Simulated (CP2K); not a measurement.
# GFN2-xTB run of N2 (nitrogen)

Aim: the energy change on altering one bond length of N2 (nitrogen) at GFN2-xTB, from 2 runs. 

The results are computed with CP2K 2026.2.

4 further runs of the same task are left out: 2 that didn't finish, 2 set aside as unsound or not needed.

## 1. The molecule

The species is N2 (2 atoms), meant as a singlet with charge 0. As SMILES, `N#N`. The coordinates come from a PBE0-D4/def2-TZVP relaxation.

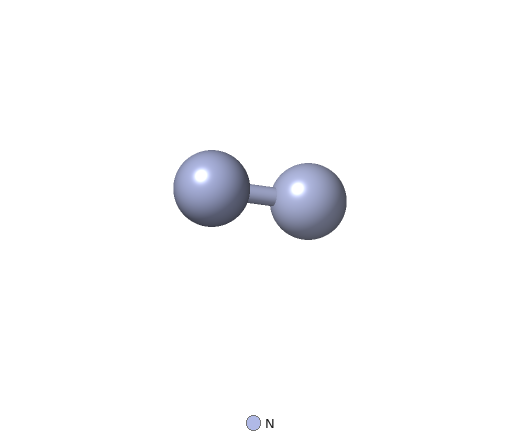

The structure, seen from a chosen angle (nitrogen light blue).

## 2. A single-point energy at GFN2-xTB

molecule.inp reads:

```
&GLOBAL
   PROJECT_NAME molecule
   RUN_TYPE ENERGY
   PRINT_LEVEL MEDIUM
&END GLOBAL

&FORCE_EVAL
   METHOD QUICKSTEP
   &DFT
      CHARGE 0
      MULTIPLICITY 1
      &QS
         METHOD XTB
         EPS_DEFAULT 1.0E-10
         &XTB
            GFN_TYPE TBLITE
            &TBLITE
               METHOD GFN2
            &END TBLITE
            CHECK_ATOMIC_CHARGES F
         &END XTB
      &END QS
      &POISSON
         PERIODIC NONE
         POISSON_SOLVER ANALYTIC
      &END POISSON
      &SCF
         SCF_GUESS ATOMIC
         EPS_SCF 1.0E-06
         MAX_SCF 150
         ADDED_MOS 2
         &DIAGONALIZATION
            ALGORITHM STANDARD
         &END DIAGONALIZATION
         &MIXING
            METHOD DIRECT_P_MIXING
            ALPHA 0.4
         &END MIXING
         &SMEAR ON
            METHOD FERMI_DIRAC
            ELECTRONIC_TEMPERATURE [K] 300
         &END SMEAR
      &END SCF
      &PRINT
         &MOMENTS
            PERIODIC F
            REFERENCE COM
            MAX_MOMENT 1
         &END MOMENTS
         &MO ON
            ENERGIES T
            OCCUPATION_NUMBERS T
            NDIGITS 6
            &EACH
               QS_SCF 0
            &END EACH
            ADD_LAST NUMERIC
         &END MO
         &HIRSHFELD OFF
         &END HIRSHFELD
      &END PRINT
   &END DFT
   &SUBSYS
      &CELL
         ABC [angstrom] 12.9 12.3 12.5
         PERIODIC NONE
      &END CELL
      &COORD
         N      6.915500     5.999700     6.489800
         N      5.984500     6.300300     6.010200
      &END COORD
   &END SUBSYS
&END FORCE_EVAL
```

The run is started by

```
$ OMP_NUM_THREADS=1 cp2k.psmp molecule.inp > molecule.out
```

The program printed:

```text
CP2K| version string:                                       CP2K version 2026.2
[...]
 GLOBAL| Method name                                                        CP2K
[...]
 GLOBAL| Run type                                                         ENERGY
[...]
                             - Atoms:                                          2
[...]
                             - Spherical basis functions:                      8
[...]
 Number of electrons:                                                         10
[...]
  *** SCF run converged in     6 steps ***
[...]
  Fermi energy:                                                -0.32926197220157
[...]
 TB_DIPOLE| Moment [Debye]         -0.00000000       0.00000000      -0.00000000
 TB_DIPOLE| Derivative [a.u.]       0.00000000       0.00000000       0.00000000
[...]
 ENERGY| Total FORCE_EVAL ( QS ) energy [hartree]             -5.763719808767276
[...]
```

Wall time 0.94 s (1 thread of Intel Xeon Platinum 8488C (Sapphire Rapids), shared host); peak memory 0.19 GiB.

## 3. The distorted shape, same level

gas.inp reads:

```
&GLOBAL
 PROJECT gas
 RUN_TYPE ENERGY
 PRINT_LEVEL MEDIUM
&END GLOBAL
&FORCE_EVAL
 METHOD QUICKSTEP
 &DFT
  CHARGE 0
  MULTIPLICITY 1
  &QS
   METHOD XTB
   EPS_DEFAULT 1.0E-10
   &XTB
    GFN_TYPE TBLITE
    &TBLITE
     METHOD GFN2
    &END TBLITE
    CHECK_ATOMIC_CHARGES F
   &END XTB
  &END QS
  &POISSON
   PERIODIC NONE
   POISSON_SOLVER ANALYTIC
  &END POISSON
  &SCF
   SCF_GUESS ATOMIC
   EPS_SCF 1.0E-06
   MAX_SCF 150
   ADDED_MOS 2
   &DIAGONALIZATION
    ALGORITHM STANDARD
   &END DIAGONALIZATION
   &MIXING
    METHOD DIRECT_P_MIXING
    ALPHA 0.4
   &END MIXING
   &SMEAR ON
    METHOD FERMI_DIRAC
    ELECTRONIC_TEMPERATURE [K] 300
   &END SMEAR
  &END SCF
  &PRINT
   &MOMENTS
    PERIODIC F
    REFERENCE COM
    MAX_MOMENT 1
   &END MOMENTS
   &MO ON
    ENERGIES T
    OCCUPATION_NUMBERS T
    NDIGITS 6
    &EACH
     QS_SCF 0
    &END EACH
    ADD_LAST NUMERIC
   &END MO
   &HIRSHFELD OFF
   &END HIRSHFELD
  &END PRINT
 &END DFT
 &SUBSYS
  &CELL
   ABC [angstrom] 13.7 12.5 12.9
   PERIODIC NONE
  &END CELL
  &COORD
   N      7.687898     5.979460     6.881639
   N      6.012102     6.520540     6.018361
  &END COORD
 &END SUBSYS
&END FORCE_EVAL
```

The run is started by

```
$ OMP_NUM_THREADS=1 cp2k.psmp -i gas.inp > gas.out 2>&1
```

The program printed:

```text
CP2K| version string:                                       CP2K version 2026.2
[...]
 GLOBAL| Method name                                                        CP2K
[...]
 GLOBAL| Run type                                                         ENERGY
[...]
                             - Atoms:                                          2
[...]
                             - Spherical basis functions:                      8
[...]
 Number of electrons:                                                         10
[...]
  *** SCF run converged in     6 steps ***
[...]
  Fermi energy:                                                -0.46696436260919
[...]
 TB_DIPOLE| Moment [Debye]          0.00000078      -0.00000025       0.00000040
 TB_DIPOLE| Derivative [a.u.]       0.00000000       0.00000000       0.00000000
[...]
 ENERGY| Total FORCE_EVAL ( QS ) energy [hartree]             -5.372645026093655
[...]
```

Run time: 0.91 s. Hardware: 1 thread of Intel Xeon Platinum 8488C (Sapphire Rapids), shared host; peak memory 0.19 GiB.

## 4. Outcome

Level: GFN2-xTB.

| quantity | value |
| --- | --- |
| first shape: total energy | -5.76372 Eh |
| first shape: dipole moment (from atomic charges alone) | 0.00 D |
| first shape: HOMO energy | -12.23 eV |
| first shape: LUMO energy | -8.03 eV |
| first shape: HOMO–LUMO gap | 4.20 eV |
| distorted shape: total energy | -5.37265 Eh |
| distorted shape: dipole moment (from atomic charges alone) | 0.00 D |
| distorted shape: HOMO energy | -12.98 eV |
| distorted shape: LUMO energy | -12.42 eV |
| distorted shape: HOMO–LUMO gap | 0.56 eV |
| energy change with the N1–N2 bond stretched from 1.090 to 1.961 Å | 10.642 eV |

What this shows: With the N1–N2 bond stretched from 1.090 to 1.961 Å the energy rises by 10.64 eV (245 kcal/mol). The first shape isn't relaxed at this level, so the change isn't measured from a minimum. A restricted reference can't describe the breaking bond well at this length.
